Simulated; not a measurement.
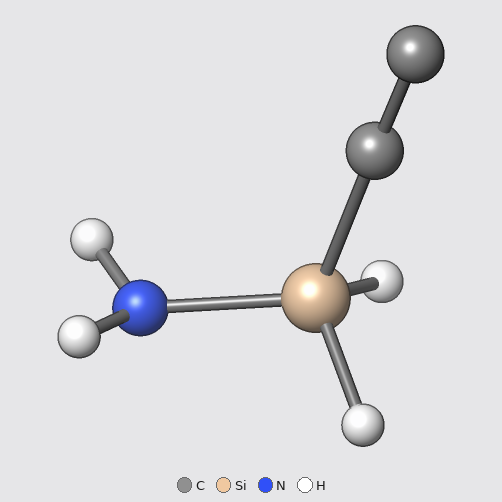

The structure as it stands in the input.

Input:

```yaml
crystal:
  periodic: [false, false, false]
  atoms:
    - {symbol: C, position_ang: [2.220667, -1.071495, 1.477673]}
    - {symbol: C, position_ang: [1.355305, -0.424739, 0.922658]}
    - {symbol: Si, position_ang: [0.053745, 0.579572, 0.091470]}
    - {symbol: N, position_ang: [-1.069282, -0.320128, -0.829530]}
    - {symbol: H, position_ang: [0.759681, 1.515615, -0.812893]}
    - {symbol: H, position_ang: [-0.679935, 1.287234, 1.165391]}
    - {symbol: H, position_ang: [-0.787761, -0.734370, -1.703627]}
    - {symbol: H, position_ang: [-1.760321, -0.888788, -0.366942]}
basis:
  gaussian: {orbitals: "6-31G*"}
magnetization: {spin_polarized: true, initial_magnetization: 1}
hamiltonian: {xc: {name: r2SCAN}}
md: {timestep: 1 fs, n_steps: 20, ensemble: nvt_nose_hoover, temperature: 300, initial_velocities: maxwell_boltzmann, seed: 34}
```

Command:

```sh
dft run in.yaml --threads 2 --pin off --events-out ev --progress --plain --max-ram 22528MiB --backend cpu
```

What the program printed (its end):

```
mean field -11498.83128511 eV, -422.5742555399 hartree, gradient 1.1e-5 eV, S^2 0.794608; 7 other end points of the search recorded, 0 dependent functions left out
the calculation of the forces begins
reference -11498.83129454 eV, -422.5742558866 hartree; 19, 18 occupied and 53, 54 virtual orbitals, 884 factors
md step    20: t =    20.00 fs  T =   117.8 K  F+E_penalty+E_count = -11498.83128511 eV  E_kin = 0.091385 eV  conserved = -11498.74158758 eV  (129 SCF iters)
Total energy: -11498.83129454 eV, -422.5742558866 hartree
Atom 0 at     2.256103    -1.058620     1.533415 Å, force    -0.233156     0.176781    -0.178812 eV/Å
Atom 1 at     1.393748    -0.443613     0.900077 Å, force    -0.265847    -0.023610     0.113926 eV/Å
Atom 2 at     0.051663     0.563299     0.105855 Å, force    -0.465825     0.878595     0.058003 eV/Å
Atom 3 at    -1.141722    -0.285436    -0.869512 Å, force     1.191654     0.710295    -0.083793 eV/Å
Atom 4 at     0.733518     1.405431    -0.925645 Å, force    -0.013499    -0.002424     0.244983 eV/Å
Atom 5 at    -0.663950     1.486811     1.159851 Å, force     0.647367    -1.003902    -0.796316 eV/Å
Atom 6 at    -0.744238    -0.620709    -1.748252 Å, force    -0.106132     0.131796     0.084033 eV/Å
Atom 7 at    -1.609352    -1.049037    -0.444375 Å, force    -0.754561    -0.867531     0.557977 eV/Å
Dipole moment:    -0.144956    -0.269951    -0.171330 e Å
```

The calculation finished and met its thresholds.

The run behind this (8 atoms in its input) took 69 s of wall time on 2 threads of AMD EPYC 7R13. The host was shared, and the program was a development build.
